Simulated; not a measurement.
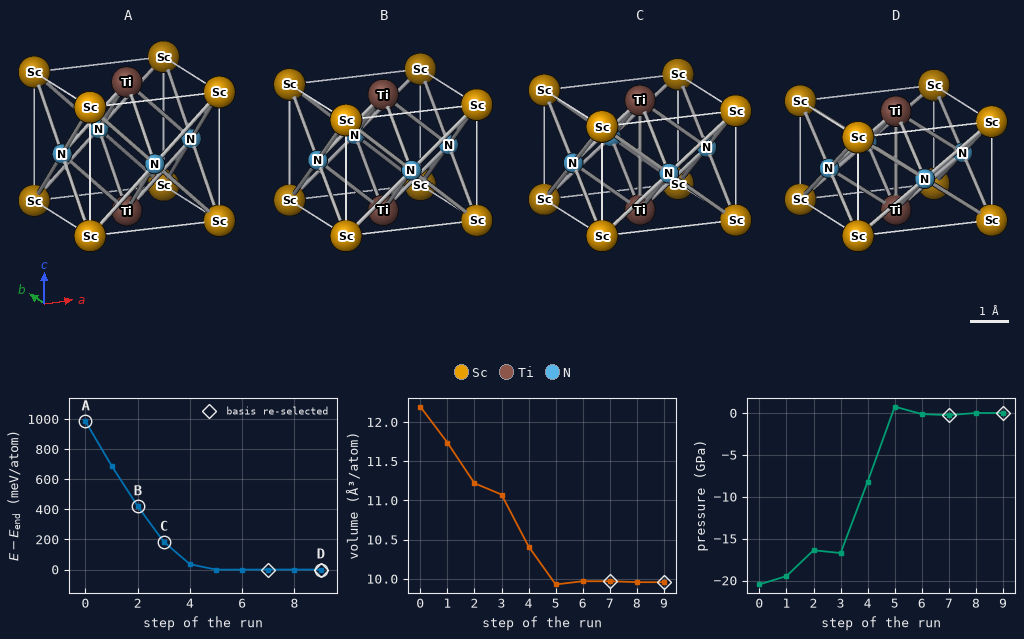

Frames of a relaxation of crystalline ScTiN₂ (a generated structure, set up in P4/mmm) (coarse preliminary run), marked on the history of the run. Style: ball-and-stick. Shown: the cell of the calculation, slightly off an axis.

Method: DFT PBE, scalar-relativistic, plane waves, PAW.

Input file:
```yaml
crystal:
  lattice:
    - [3.71954946, 0.0, 0.0]
    - [0.0, 3.71954946, 0.0]
    - [0.0, 0.0, 3.52659875]
  atoms:
    - { symbol: Sc, position: [0.0, 0.0, 0.0] }
    - { symbol: Ti, position: [0.5, 0.5, 0.0], spin: 1.0 }
    - { symbol: "N", position: [0.0, 0.5, 0.5] }
    - { symbol: "N", position: [0.5, 0.0, 0.5] }
basis:
  ecutwfc: 420
kpoints:
  mp_grid: { grid: [6, 6, 6] }
hamiltonian:
  xc: pbe
scf:
  occupations: { method: gaussian, width: 0.1 }
  lower_state_search: "off"
output:
  forces: true
  stress: true
  eigenvalues: true
  populations: true
magnetization:
  spin_polarized: true
relax:
  adjacent_minimum: "off"
  f_tol: 0.04
  max_steps: 70
  cell: { stress_tol: 0.4 }
```

Launched with:
```bash
dft run input.yaml --threads 1 --pin off --max-ram 2560MiB --backend cpu --events-out ev --progress --plain --runs-dir out
```

Question: What happens along the run?

Answer: No atom moves by more than 0.005 Å relative to the cell. The drawn cell changes as follows: a = b 3.720 → 3.839 Å (+3.2 %), c 3.527 → 2.703 Å (−23.3 %); the volume changes by −18.4 %. Some distances before and after: Sc1–Sc1 3.527 → 2.703 Å, Ti2–Ti2 3.527 → 2.703 Å, Ti2–N3 2.563 → 2.347 Å, Sc1–N3 2.563 → 2.347 Å. The space group stays P4/mmm (No. 123). Over 7 accepted moves (9 points after the start) the energy falls by 985 meV per atom. All forces vanish by symmetry, so only the cell relaxes. The pressure goes from −20.47 to 0.01 GPa. The SCF was repeated twice at an unchanged geometry on a basis and grid sized afresh for the cell, which shifted the energy by 0.4 meV per atom at most. The program noted that the starting moments weren't kept. The run may lie on a higher electronic state than the lowest, so the end point isn't shown to be the ground-state structure. Energy changes below include the shifts from bases selected anew. From step 0 to 2: volume −8.0 %, energy −564 meV per atom. From step 2 to 3: volume −1.3 %, energy −236 meV per atom. From step 3 to 9: volume −10.1 %, energy −184 meV per atom.

```csv
step,"E − E(0), meV/atom","pressure, GPa","volume, Å³/atom",note
0,0.00,-20.47,12.198,
1,-294.53,-19.48,11.740,
2,-564.46,-16.39,11.220,
3,-800.50,-16.72,11.076,
4,-949.42,-8.18,10.413,
5,-985.10,0.77,9.929,
6,-985.07,-0.12,9.970,
7,-984.63,-0.25,9.970,"same geometry, new basis"
8,-984.68,0.01,9.958,
9,-984.64,0.01,9.958,"same geometry, new basis"
```

A run of the PBE cell relaxation behind this (4 atoms in its input) took 92 s (wall time) on one thread of Arm Neoverse V1, with a peak memory of 0.39 GiB. The host was shared with other jobs. The program was a development build.
